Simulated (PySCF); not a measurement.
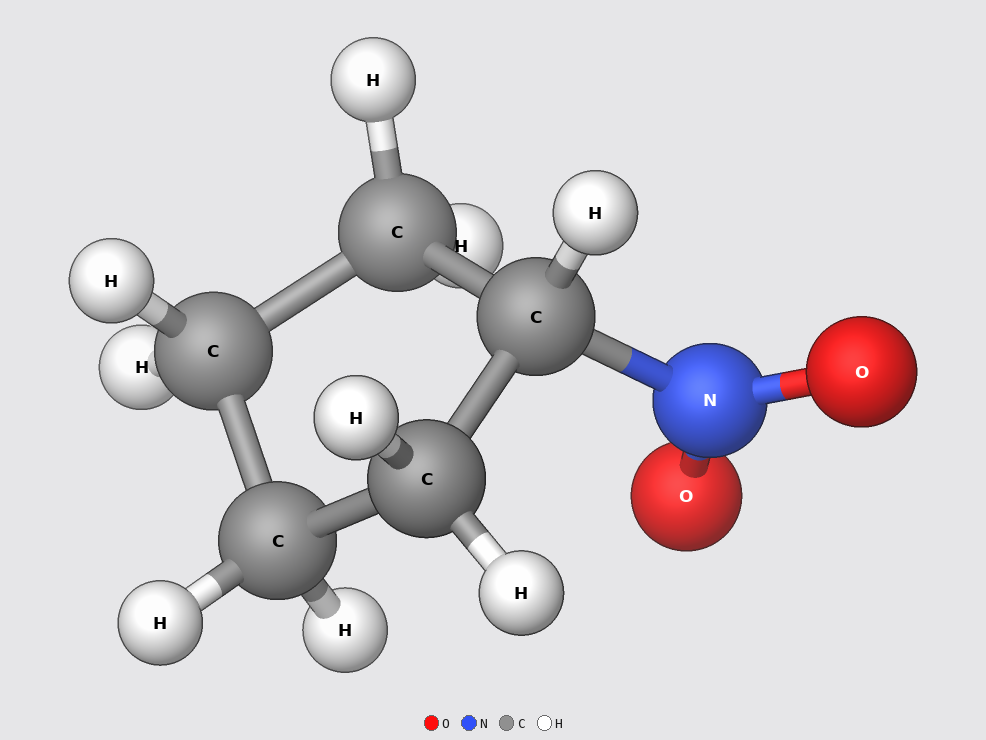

A ball-and-stick model of a molecule. Every bond is drawn as one stick, whatever its order.

The computed structure is the end point of a PBE0-D3(BJ)/def2-SVP optimisation. No frequency run is at hand to confirm it as a minimum.

What does the picture show?

It has 17 atoms: 5 carbon, 9 hydrogen, 1 nitrogen and 2 oxygen (C₅H₉NO₂). SMILES: `O=[N+]([O-])C1CCCC1`. Independent rings (smallest set): 1 of 5 members. This geometry has C1 symmetry. Coordination: 1 N trigonal planar; 5 C tetrahedral.

More results for the same structure follow; atom numbers are the same in all pictures, views and colours differ.

**Shape**

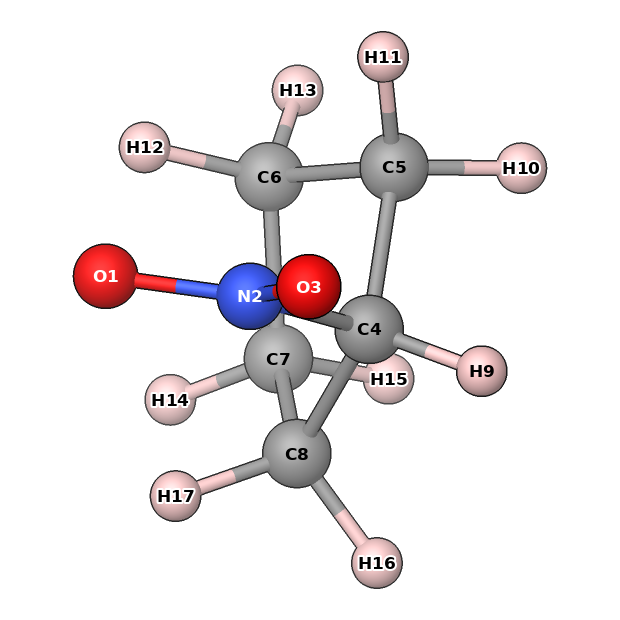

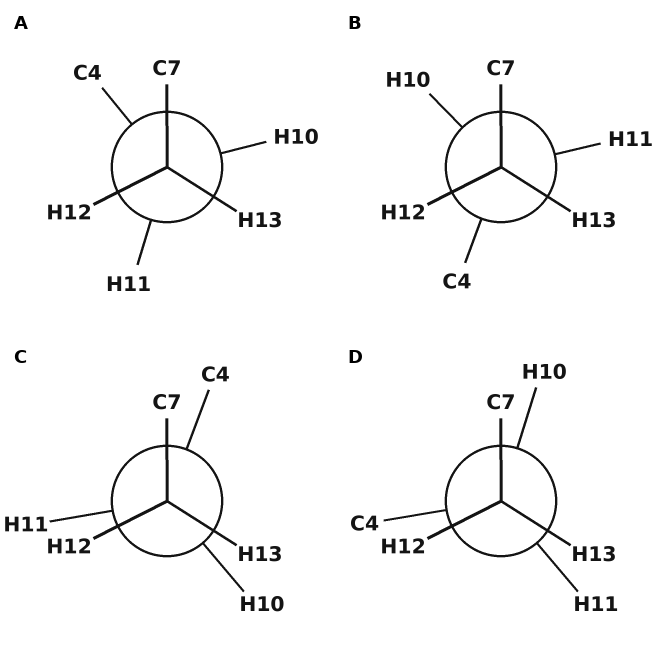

Distant atoms are faded towards the background colour. Bonds that would overlap in a projection are set slightly apart. No frequency run is at hand to confirm it as a minimum.

Which Newman projection shows the view along C6–C5, with C6 in front?

A. The torsion angle C7–C6–C5–C4 is −39°, synclinal (gauche).

**NMR shielding**

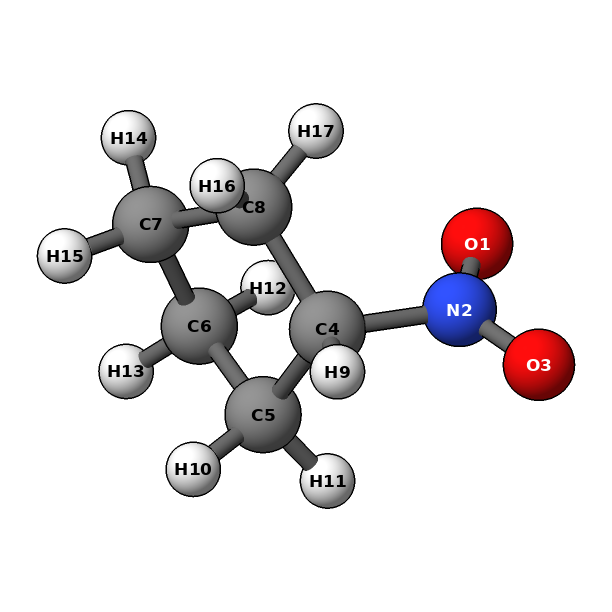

No frequency run is at hand to confirm it as a minimum. Properties computed with GIAO B97-D/pcSseg-1 NMR shielding, non-relativistic, gas phase (PySCF 2.14.0). Principal shieldings σ11 ≤ σ22 ≤ σ33, span Ω = σ33 − σ11, skew κ = 3(σiso − σ22)/Ω.

Give the shielding tensors of the O atoms.

```tsv
atom	σ11	σ22	σ33	σiso	Ω	κ
O1	−627.7	−382.0	180.0	−276.5	807.7	0.39
O3	−710.2	−389.3	117.7	−327.2	827.9	0.22
```

Shieldings and span in ppm.

**Electronic properties**

No frequency run is at hand to confirm it as a minimum. Method: PBE0/STO-3G, gas phase (PySCF 2.14.0).

What does the calculation give?

- dipole moment: 2.73 D
- HOMO energy (Kohn–Sham orbital): −4.33 eV
- LUMO energy (Kohn–Sham orbital): 2.17 eV
- HOMO–LUMO gap: 6.51 eV

**Charges**

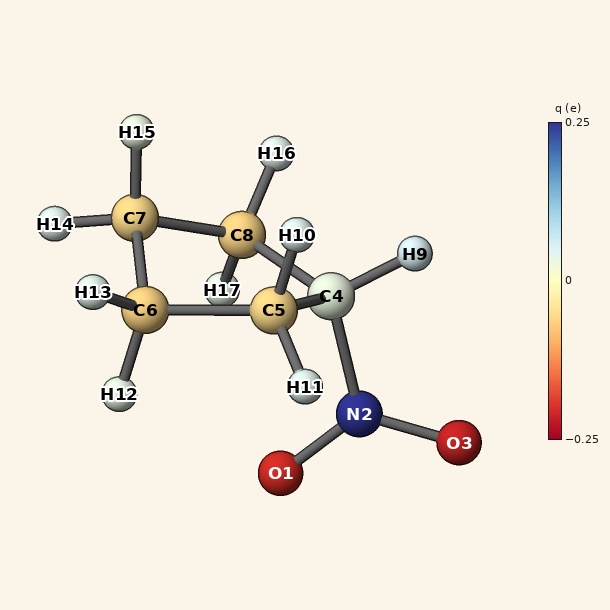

Atoms are coloured by their Hirshfeld charges. No frequency run is at hand to confirm it as a minimum. Method: PBE0/6-31G, gas phase (PySCF 2.14.0).

Which atom carries the highest charge (most positive or least negative)?

N2 (0.25 e).

And the lowest?

O3 (−0.21 e).

List the Hirshfeld charges.

| atom | value (e) |
| --- | --- |
| O1 | −0.20 |
| N2 | 0.25 |
| O3 | −0.21 |
| C4 | 0.03 |
| C5 | −0.05 |
| C6 | −0.06 |
| C7 | −0.05 |
| C8 | −0.06 |
| H9 | 0.05 |
| H10 | 0.04 |
| H11 | 0.04 |
| H12 | 0.03 |
| H13 | 0.04 |
| H14 | 0.04 |
| H15 | 0.03 |
| H16 | 0.04 |
| H17 | 0.04 |

**Quadrupole coupling**

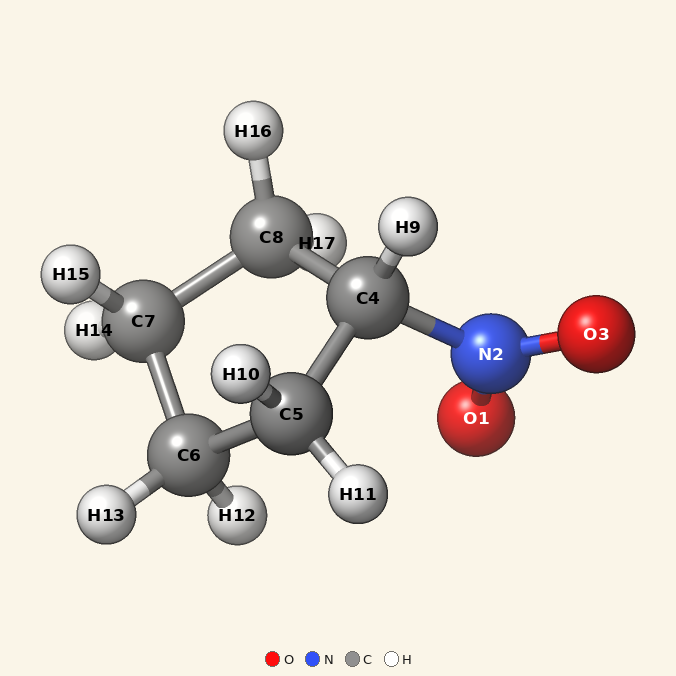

No frequency run is at hand to confirm it as a minimum. Electric field gradients from the ground-state density, PBE0/6-31G (PySCF 2.14.0), non-relativistic apart from any core potentials.

Give the largest field-gradient component, the quadrupole coupling constant and the asymmetry for 17O at O1 (Q = −25.6 mb), 14N at N2 (Q = 20.44 mb), 17O at O3 (Q = −25.6 mb), 2H at H9 (Q = 2.86 mb), 2H at H10 (Q = 2.86 mb), 2H at H11 (Q = 2.86 mb), 2H at H12 (Q = 2.86 mb).

```json
{"atom": "O1", "V_zz (a.u.)": "−2.284", "e²qQ/h (MHz)": "13.74", "η": "0.61"}
{"atom": "N2", "V_zz (a.u.)": "−0.301", "e²qQ/h (MHz)": "−1.44", "η": "0.07"}
{"atom": "O3", "V_zz (a.u.)": "−2.382", "e²qQ/h (MHz)": "14.33", "η": "0.54"}
{"atom": "H9", "V_zz (a.u.)": "0.299", "e²qQ/h (MHz)": "0.201", "η": "0.07"}
{"atom": "H10", "V_zz (a.u.)": "0.299", "e²qQ/h (MHz)": "0.201", "η": "0.02"}
{"atom": "H11", "V_zz (a.u.)": "0.300", "e²qQ/h (MHz)": "0.202", "η": "0.04"}
{"atom": "H12", "V_zz (a.u.)": "0.297", "e²qQ/h (MHz)": "0.200", "η": "0.02"}
```

Wall times with 17 atoms in the input: PBE0/STO-3G NMR shielding, 5.8 s; PBE0/6-31G NMR shielding, 12 s; B97-D/pcSseg-1 NMR shielding, 39 s; PBE0-D3(BJ)/def2-SVP geometry optimisation, 83 s. They ran on one thread of Intel Xeon Platinum 8488C. Each time covers all that its run computed. The hosts were shared, so the times are rough.
